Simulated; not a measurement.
# K2Tl6Pt (element-swapped structure): how the settings move a single-point run

Aim: see which settings change the result for K2Tl6Pt (element-swapped structure), by how much, and at what cost.

Computed with an electronic-structure code (reference: DFT r2SCAN, plane waves, PAW, scalar-relativistic, no spin polarisation, unless a step's input says otherwise).

## 1. The system as given

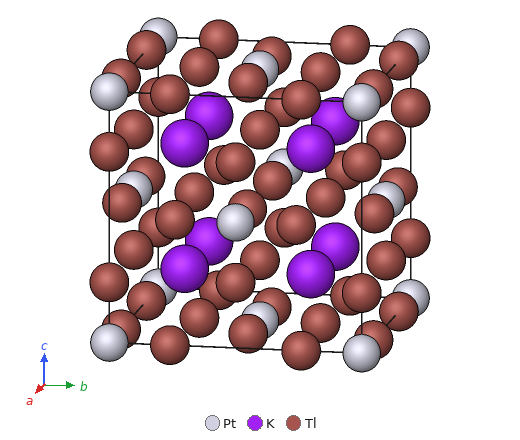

The starting structure, seen slightly off an axis (platinum light grey, potassium purple, thallium brown). Atoms on the faces are drawn again on the opposite ones. The cell drawn here is the conventional one.

As a file:

```xyz
9
Lattice="0.0000 5.0788 5.0788 5.0788 0.0000 5.0788 5.0788 5.0788 0.0000" Properties=species:S:1:pos:R:3 pbc="T T T"
Pt    0.0000    0.0000    0.0000
K     2.5394    2.5394    2.5394
K     7.6182    7.6182    7.6182
Tl    2.4378    5.0788    5.0788
Tl    5.0788    2.4378    5.0788
Tl    7.7198    5.0788    5.0788
Tl    5.0788    7.7198    5.0788
Tl    5.0788    5.0788    2.4378
Tl    5.0788    5.0788    7.7198
```

## 2. The reference run

Input file input.yaml:

```yaml
crystal:
  lattice:
    - [0.0, 5.078796, 5.078796]
    - [5.078796, 0.0, 5.078796]
    - [5.078796, 5.078796, 0.0]
  atoms:
    - { symbol: Pt, position: [0.0, 0.0, 0.0] }
    - { symbol: K, position: [0.25, 0.25, 0.25] }
    - { symbol: K, position: [0.75, 0.75, 0.75] }
    - { symbol: Tl, position: [0.76, 0.24, 0.24] }
    - { symbol: Tl, position: [0.24, 0.76, 0.24] }
    - { symbol: Tl, position: [0.24, 0.76, 0.76] }
    - { symbol: Tl, position: [0.76, 0.24, 0.76] }
    - { symbol: Tl, position: [0.24, 0.24, 0.76] }
    - { symbol: Tl, position: [0.76, 0.76, 0.24] }
  symmetry: { tolerance: 0.0003 }
kpoints:
  mp_grid: { grid: [3, 3, 3], shift: [0, 0, 0] }
magnetization:
  spin_polarized: false
scf:
  occupations: { method: fermi_dirac }
hamiltonian:
  pseudopotentials: { kind: paw }
  xc: r2scan
basis:
  ecutwfc: 500
output:
  forces: true
  stress: true
  eigenvalues: true
  write_density: true
  write_potential: true
  elf: true
  volumetric_format: npy
```

Launch:

```console
> dft run input.yaml --threads 1 --pin off --max-ram 2560MiB --backend cpu --events-out ev --progress --plain --runs-dir out
```

The program printed, cut to the lines that bear on the results:

```text
Warning: RAYON_NUM_THREADS=1 ignored (pool sized by the plan → 1); use --threads N
[...]
Pseudopotentials: kind: paw
Pseudopotential: Pt, paw, valence charge 18, recommended cutoff 500 eV (meta_gga), Pt.paw
Pseudopotential: K, paw, valence charge 9, recommended cutoff 500 eV (meta_gga), K.paw
Pseudopotential: Tl, paw, valence charge 13, recommended cutoff 500 eV (meta_gga), Tl.paw
Functional definition: r2SCAN
[...]
Crystal: 9 atoms, lattice volume = 262.007 Å³
Basis set: ecut = 500 eV, 6615 PW (Γ), exchange–correlation on 216×216×216 points (64 copies of the dense FFT grid, shifted against one another)
Bands: 69, of which v1, the nominal top of the filled ones, is band 57 counted from 1 (56 counted from 0)
Symmetry: 48 space group operations
Space group: Fm-3m (ITA 225), of the structure as read, at distance tolerance 1.9e-3 Å
k-points: 4 of 27
[...]
SCF iter   1: F=—  HF=-84370.007155 eV  |F-HF|=—  |Δ(HF+E_count)|=         —  Δρ=9.79e-3  dr2=2.84e-1  dr2_τ=1.56e-1  ethr=1.77e-3  ⟨swp⟩=7.8  Hψ=1116  notcnv=0  defer=4
[...]
SCF iter   9: F=-84370.002015 eV  HF=-84370.002015 eV  |F-HF|=6.40e-10  |Δ(HF+E_count)|=   1.17e-8  Δρ=1.75e-6  dr2=1.96e-8  dr2_τ=1.14e-9  ethr=8.77e-11  ⟨swp⟩=15.8  Hψ=2018  notcnv=0
[...]
SCF converged after 9 iterations
Free energy (F): -84370.002015 eV
[...]
E sigma→0 (E₀):  -84369.866518 eV
Entropy (-TS):   -0.270994 eV (-30.110 meV/atom)
Fermi energy:    9.581952 eV
[...]
--- Forces (eV/Å), atoms counted from 1 ---
  atom   1  Pt    -0.00000000     0.00000000     0.00000000
  atom   2  K      0.00000000    -0.00000000    -0.00000000
  atom   3  K      0.00000000    -0.00000000    -0.00000000
  atom   4  Tl     4.93519358     0.00000000     0.00000000
  atom   5  Tl     0.00000000     4.93519358    -0.00000000
  atom   6  Tl    -4.93519358     0.00000000     0.00000000
  atom   7  Tl    -0.00000000    -4.93519358     0.00000000
  atom   8  Tl    -0.00000000     0.00000000     4.93519358
[...]
--- Stress (GPa, compression-positive) ---
       12.755219      -0.000000      -0.000000
        0.000000      12.755219      -0.000000
        0.000000       0.000000      12.755219
  P = ⅓ Tr σ = 12.7552 GPa (127.552 kbar)
--- Band table (eV) ---
[...]
```

Run time: 14 s. Hardware: 1 thread of an x86-64 CPU, shared host; peak memory 1.3 GiB.

## 3. Changed: symmetry.detect false, xc pbesol, xc_grid 3, tolerance left out

input.yaml: that of step 2 with these lines changed.

```diff
@@ -15,3 +15,3 @@
     - { symbol: Tl, position: [0.76, 0.76, 0.24] }
-  symmetry: { tolerance: 0.0003 }
+  symmetry: { detect: false }
 kpoints:
@@ -24,5 +24,6 @@
   pseudopotentials: { kind: paw }
-  xc: r2scan
+  xc: pbesol
 basis:
   ecutwfc: 500
+  xc_grid: 3
 output:
@@ -31,5 +32 @@
   eigenvalues: true
-  write_density: true
-  write_potential: true
-  elf: true
-  volumetric_format: npy
```

Launch:

```console
> dft run input.yaml --threads 1 --pin off --max-ram 2560MiB --backend cpu --events-out ev --progress --plain --runs-dir out
```

The program printed:

```text
Warning: RAYON_NUM_THREADS=1 ignored (pool sized by the plan → 1); use --threads N
Engine: dft, x86_64-unknown-linux-gnu
[... 1 set-up line as earlier in the session ...]
Pseudopotential: Pt, paw, valence charge 18, recommended cutoff 420 eV (normal), Pt.paw
Pseudopotential: K, paw, valence charge 9, recommended cutoff 420 eV (normal), K.paw
Pseudopotential: Tl, paw, valence charge 13, recommended cutoff 420 eV (normal), Tl.paw
Functional definition: PBEsol
  exchange = pbesol_x
  correlation = pbesol_c
Crystal: 9 atoms, lattice volume = 262.007 Å³
Basis set: ecut = 500 eV, 6615 PW (Γ), exchange–correlation on 162×162×162 points (27 copies of the dense FFT grid, shifted against one another)
Bands: 69, of which v1, the nominal top of the filled ones, is band 57 counted from 1 (56 counted from 0)
Symmetry: 1 space group operations
k-points: 14 of 27 (time reversal used)
Non-local potential: Pt, projectors of the file, l = 0: 3, l = 1: 2, l = 2: 2, l = 3: 1
Non-local potential: K, projectors of the file, l = 0: 3, l = 1: 2, l = 2: 2
Non-local potential: Tl, projectors of the file, l = 0: 2, l = 1: 2, l = 2: 2, l = 3: 1
PAW form: soft (Blöchl's): semilocal exchange-correlation on the pseudo side does not see the compensation charge
PAW frozen core: Pt, regenerated for the run's functional, and the local potential with it (the file was generated under x = pbe(κ = 0.804, μ = 0.2195149727645171), c = pbe(β = 0.06672455060314922))
PAW frozen core: K, regenerated for the run's functional, and the local potential with it (the file was generated under x = pbe(κ = 0.804, μ = 0.2195149727645171), c = pbe(β = 0.06672455060314922))
PAW frozen core: Tl, regenerated for the run's functional, and the local potential with it (the file was generated under x = pbe(κ = 0.804, μ = 0.2195149727645171), c = pbe(β = 0.06672455060314922))
PAW one-centre angular grid: Pt, 590 points (default); XC on 64 Gauss nodes
PAW one-centre angular grid: K, 110 points (default); XC on 64 Gauss nodes
PAW one-centre angular grid: Tl, 590 points (default); XC on 64 Gauss nodes
Initial density: superposition of atomic densities (neutral atoms: chi_scale 0, normalization atom), corrected by the library's trained network
Initial wavefunctions: pseudopotential atomic-orbital guess
Functional: x = pbesol(κ = 0.804, μ = 0.12345679012345678), c = pbesol(β = 0.046)
SCF iter   1: F=—  HF=-83186.554594 eV  |F-HF|=—  |Δ(HF+E_count)|=         —  Δρ=5.22e-3  dr2=1.29e-1  ethr=1.77e-3  ⟨swp⟩=9.4  Hψ=4131  notcnv=0  defer=3
preconditioner: auto → Kerker (q_TF=auto, 2.375 Å⁻¹)  [metal: Δε(μ)=0.232 eV  Ē_g=12.386 eV  σ=0.100 eV  W_gap=0.43  n_scr=58 (ndim 8)  ℏωp=23.2 eV  f_vac=0.001  D(μ)=8.44/eV (n_scr^D=58)]
SCF iter   2: F=—  HF=-83186.531992 eV  |F-HF|=—  |Δ(HF+E_count)|=   2.26e-2  Δρ=2.98e-3  dr2=5.00e-2  ethr=1.13e-4  ⟨swp⟩=1.0  Hψ=1120  notcnv=0  defer=5
SCF iter   3: F=—  HF=-83186.520499 eV  |F-HF|=—  |Δ(HF+E_count)|=   1.15e-2  Δρ=6.85e-4  dr2=3.25e-3  ethr=4.38e-5  ⟨swp⟩=2.4  Hψ=1684  notcnv=0  defer=5
SCF iter   4: F=—  HF=-83186.519867 eV  |F-HF|=—  |Δ(HF+E_count)|=   6.32e-4  Δρ=2.80e-4  dr2=9.43e-4  ethr=2.85e-6  ⟨swp⟩=3.0  Hψ=1683  notcnv=0  defer=5
SCF iter   5: F=—  HF=-83186.519606 eV  |F-HF|=—  |Δ(HF+E_count)|=   2.62e-4  Δρ=1.22e-4  dr2=1.27e-4  ethr=8.27e-7  ⟨swp⟩=2.0  Hψ=1126  notcnv=0  defer=5
SCF iter   6: F=—  HF=-83186.519577 eV  |F-HF|=—  |Δ(HF+E_count)|=   2.83e-5  Δρ=5.43e-5  dr2=1.15e-5  ethr=1.12e-7  ⟨swp⟩=2.0  Hψ=1679  notcnv=0  defer=5
SCF iter   7: F=—  HF=-83186.519484 eV  |F-HF|=—  |Δ(HF+E_count)|=   9.33e-5  Δρ=1.23e-5  dr2=6.92e-7  ethr=1.01e-8  ⟨swp⟩=2.0  Hψ=1682  notcnv=0  defer=5
SCF iter   8: F=—  HF=-83186.519484 eV  |F-HF|=—  |Δ(HF+E_count)|=   1.06e-7  Δρ=4.06e-6  dr2=1.01e-7  ethr=8.77e-11  ⟨swp⟩=10.1  Hψ=4369  notcnv=0
SCF iter   9: F=-83186.519484 eV  HF=-83186.519484 eV  |F-HF|=4.89e-9  |Δ(HF+E_count)|=  2.18e-10  Δρ=1.69e-6  dr2=1.03e-8  ethr=8.77e-11  ⟨swp⟩=4.1  Hψ=2880  notcnv=0
SCF 1 converged in 9 iterations: F = -83186.519484 eV  dr2 = 1.03e-8
SCF converged after 9 iterations
Free energy (F): -83186.519484 eV
Harris-Foulkes:  -83186.519484 eV  (|F-HF|=4.89e-9)
Internal energy: -83186.245174 eV  (E = F + TS)
E sigma→0 (E₀):  -83186.382329 eV
Entropy (-TS):   -0.274310 eV (-30.479 meV/atom)
Fermi energy:    9.415675 eV
--- Per-component energies (eV) ---
  E_band       = -577.836181
  E_kinetic    = 3175.300173
  E_local      = -11121.925463  (includes V_loc(G=0)·N_el)
  E_nonlocal   = 2149.336092
  E_hartree    = 4358.079664
  E_xc         = -1904.682573
  E_vxc        = -1489.800929  (∫ρ·V_xc dr)
  E_paw        = -70954.687564  (= ΣΔE_a)
  E_vpaw       = -2006.910888  (= ΣTr[D̂ρ^β])
  E_aug_tail   = 0.000249  (compensation charges beyond the density's cutoff)
  E_ewald      = -8888.398094
  E_core_change = 0.732342  (= ΣΔE_core)
  E_smearing   = -0.274310  (= −TS)
  E_closure    = -0.000000  (closes the sum)
  Σ components = -83186.519484   (vs F -83186.519484, Δ=0.00e0)
--- Forces (eV/Å), atoms counted from 1 ---
  atom   1  Pt     0.00000021     0.00000084    -0.00000016
  atom   2  K     -0.00000001     0.00000000    -0.00000003
  atom   3  K     -0.00000001    -0.00000006     0.00000001
  atom   4  Tl     4.69942629     0.00000004    -0.00000000
  atom   5  Tl    -0.00000001     4.69942646     0.00000004
  atom   6  Tl    -4.69942629    -0.00000001    -0.00000002
  atom   7  Tl    -0.00000004    -4.69942637    -0.00000004
  atom   8  Tl     0.00000003     0.00000006     4.69942645
  atom   9  Tl    -0.00000001     0.00000000    -4.69942644
  max |Σ_I F_I| component: 9.55e-7 eV/Å
--- Stress (GPa, compression-positive) ---
       11.269491      -0.000000      -0.000000
       -0.000000      11.269494      -0.000000
       -0.000000      -0.000000      11.269493
  P = ⅓ Tr σ = 11.2695 GPa (112.695 kbar)
--- Band table (eV; the first three rows and the last of 14) ---
  k-point 0: bands = ["-89.6889", "-44.0548", "-44.0548", "-44.0548", "-21.3700", "-21.3682", "-5.0083", "-5.0083", "-5.0083", "-4.9853", "-4.9853", "-4.9853", "-3.1449", "-2.8117", "-2.8117", "-2.8117", "-2.7778", "-2.7778", "-2.5689", "-2.5689", "-2.5689", "-2.4448", "-2.4161", "-2.4161", "-2.4161", "-2.4062", "-2.4062", "-2.2927", "-2.2927", "-2.2927", "-2.2345", "-2.2345", "-2.2345", "-2.1758", "-2.1758", "-2.0114", "-2.0114", "-2.0114", "-2.0085", "-1.9660", "-1.9660", "-1.9660", "-0.2432", "2.9968", "2.9968", "3.2194", "3.2194", "3.2194", "4.9796", "4.9796", "4.9796", "5.5685", "7.6808", "7.6808", "8.1991", "8.1991", "8.1991", "8.7453", "8.7453", "8.7453", "12.6816", "12.6816", "12.6816", "12.7381", "12.8213", "14.1851", "14.1851", "14.7044", "14.7044"]
  k-point 1: bands = ["-89.6889", "-44.0548", "-44.0548", "-44.0548", "-21.3695", "-21.3686", "-5.0243", "-5.0139", "-5.0088", "-5.0088", "-4.9974", "-4.9974", "-3.0874", "-2.8068", "-2.8068", "-2.7666", "-2.7462", "-2.7462", "-2.5863", "-2.5038", "-2.5038", "-2.4149", "-2.4149", "-2.3863", "-2.3597", "-2.3597", "-2.3558", "-2.3357", "-2.2719", "-2.2719", "-2.2610", "-2.2184", "-2.2184", "-2.1866", "-2.1866", "-2.0960", "-2.0960", "-2.0815", "-2.0456", "-2.0456", "-2.0075", "-1.9867", "0.0808", "2.1552", "2.8099", "2.8099", "3.3464", "3.3464", "4.9807", "5.0917", "5.0917", "6.8106", "6.8106", "6.8567", "7.6580", "9.1603", "9.1603", "9.2032", "10.0967", "10.0967", "10.8618", "10.8618", "12.0441", "13.3042", "13.5767", "13.5767", "13.8672", "13.9626", "14.4063"]
  k-point 2: bands = ["-89.6889", "-44.0548", "-44.0548", "-44.0548", "-21.3695", "-21.3686", "-5.0243", "-5.0139", "-5.0088", "-5.0088", "-4.9974", "-4.9974", "-3.0874", "-2.8068", "-2.8068", "-2.7666", "-2.7462", "-2.7462", "-2.5863", "-2.5038", "-2.5038", "-2.4149", "-2.4149", "-2.3863", "-2.3597", "-2.3597", "-2.3558", "-2.3357", "-2.2719", "-2.2719", "-2.2610", "-2.2184", "-2.2184", "-2.1866", "-2.1866", "-2.0960", "-2.0960", "-2.0815", "-2.0456", "-2.0456", "-2.0075", "-1.9867", "0.0808", "2.1552", "2.8099", "2.8099", "3.3464", "3.3464", "4.9807", "5.0917", "5.0917", "6.8106", "6.8106", "6.8567", "7.6580", "9.1603", "9.1603", "9.2032", "10.0967", "10.0967", "10.8618", "10.8618", "12.0441", "13.3042", "13.5767", "13.5767", "13.8672", "13.9626", "14.4063"]
  k-point 13: bands = ["-89.6889", "-44.0548", "-44.0548", "-44.0548", "-21.3690", "-21.3690", "-5.0366", "-5.0279", "-5.0171", "-5.0111", "-5.0028", "-5.0010", "-3.0465", "-2.8450", "-2.8014", "-2.7468", "-2.7089", "-2.6885", "-2.5366", "-2.4913", "-2.4666", "-2.4086", "-2.3683", "-2.3675", "-2.3498", "-2.3375", "-2.3152", "-2.3015", "-2.2972", "-2.2623", "-2.2517", "-2.2438", "-2.2163", "-2.2003", "-2.1885", "-2.1501", "-2.1303", "-2.1198", "-2.1085", "-2.0738", "-2.0729", "-2.0145", "0.3570", "2.0225", "2.5643", "2.7772", "2.8963", "3.2870", "5.0369", "5.1758", "5.1812", "5.9780", "6.9294", "7.9913", "8.7094", "9.4357", "9.4863", "9.5304", "9.5475", "10.6084", "11.1717", "11.3445", "11.4057", "11.8918", "12.5879", "12.7009", "12.8696", "13.4335", "14.1935"]
```

Run time: 26 s. Hardware: 1 thread of an x86-64 CPU, shared host; peak memory 0.82 GiB.

Total energies don't compare across a change of functional; the pressure goes from 12.8 to 11.3 GPa and the largest force goes from 4.94 to 4.70 eV/Å. The numerical grids changed too.

[end of part 1 of 2]
